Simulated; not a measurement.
**SiTa2 (quintet): density, localisation and related maps**

Input file:

```
crystal:
  periodic: [false, false, false]
  atoms:
    - {symbol: Ta, position_ang: [-0.433225, 0.985389, -0.925874]}
    - {symbol: Ta, position_ang: [0.938965, 0.312046, 1.018278]}
    - {symbol: Si, position_ang: [-0.505741, -1.297435, -0.092404]}
basis:
  gaussian: {orbitals: def2-TZVP, initial_orbitals: start.molden}
magnetization: {spin_polarized: true, initial_magnetization: 4}
hamiltonian: {xc: pbe0, dispersion: d4}
output: {orbitals: {seedname: orbitals}}
```

Launched as:

```sh
dft run in.yaml --threads 4 --pin off --events-out ev --progress --plain --max-ram 3916MiB
```

Geometry: PBE-D4/def2-TZVP; core potentials replace the inner electrons of Ta.

Theory: UKS PBE0-D4/def2-TZVP.

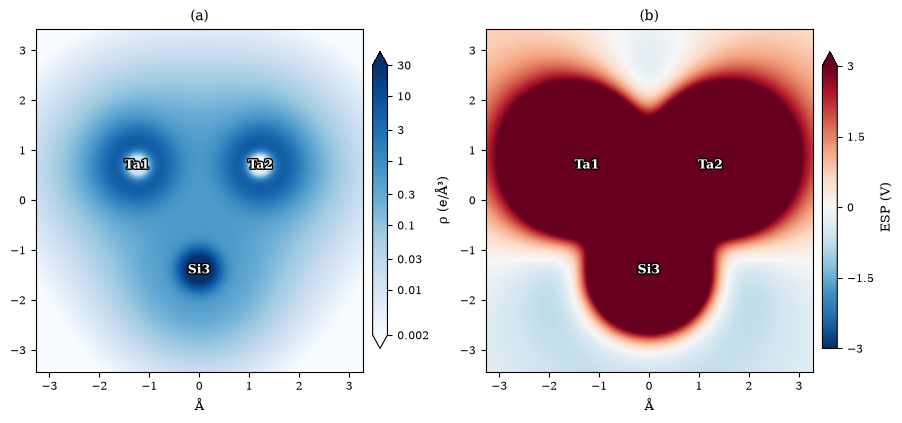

Figure 1. (a) electron density; (b) molecular electrostatic potential on the molecular plane.

> Interpret the plot.

The plane passes through Ta and Si nuclei.
Ta–Si (2.43 Å): the density is about 0.58 e/Å³ at the midpoint.
Ta–Ta (2.47 Å): the density is about 0.64 e/Å³ at the midpoint.
In this plane, outside the dense part of the molecule, the potential is most negative (−0.8 V) near Si3.

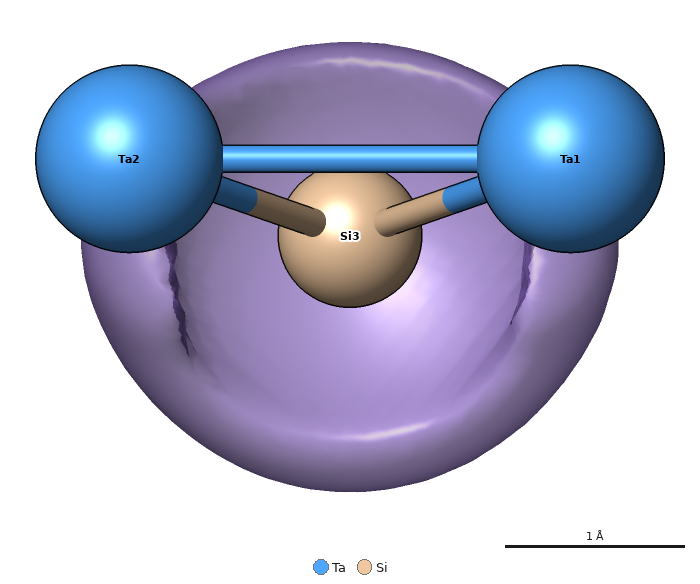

Figure 2. Isosurface of the ELF at 0.8 (purple), seen from one side. Only the valence region is drawn (cores and ρ < 0.01 e/Å³ removed).

> Describe the localisation domains.

At this value the surface marks out one lobe on Si, pointing away from the bonds (non-bonding electrons). Along the contacts the grid gives the following. Ta–Si (2.43 Å): the ELF peaks at about 0.65 in the valence shell of Si, 1.0 Å from its nucleus, and is about 0.50 at the midpoint. Ta–Ta (2.47 Å): the ELF is about 0.35 at the midpoint.

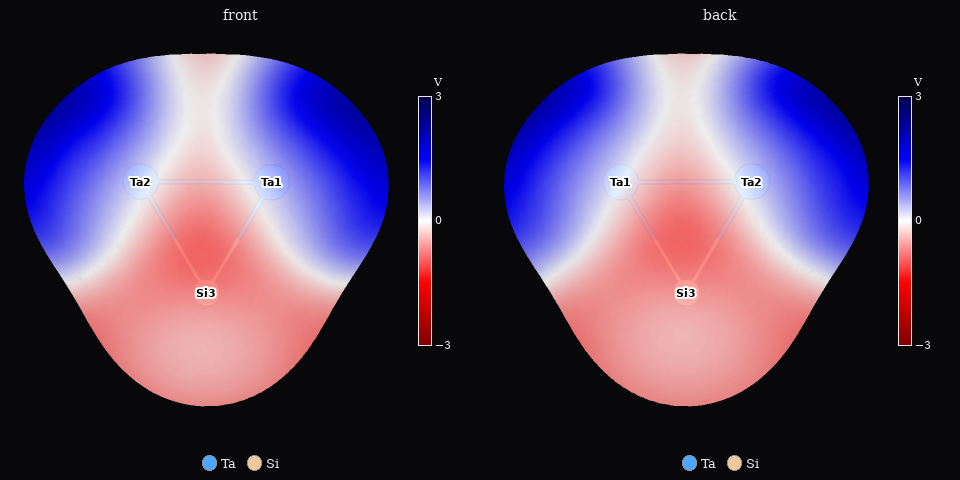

Figure 3. The molecular electrostatic potential painted on the density surface at 0.002 e/bohr³, seen from the front and from behind; red is negative and blue positive.

> Which sites attract a positive test charge, and which a negative one?

A positive charge is drawn to the negative regions and a negative charge to the positive ones. The most negative region (about −0.9 V, or −21 kcal/mol for a unit charge) lies over Si3, the most positive (about +2.2 V, or +51 kcal/mol for a unit charge) over Ta1 and Ta2.

Timing: the PBE0-D4/def2-TZVP single point behind this (3 atoms in its input) took 16 s on 4 threads of Arm Neoverse V1. The host was shared, so the time is rough. The program was a development build.
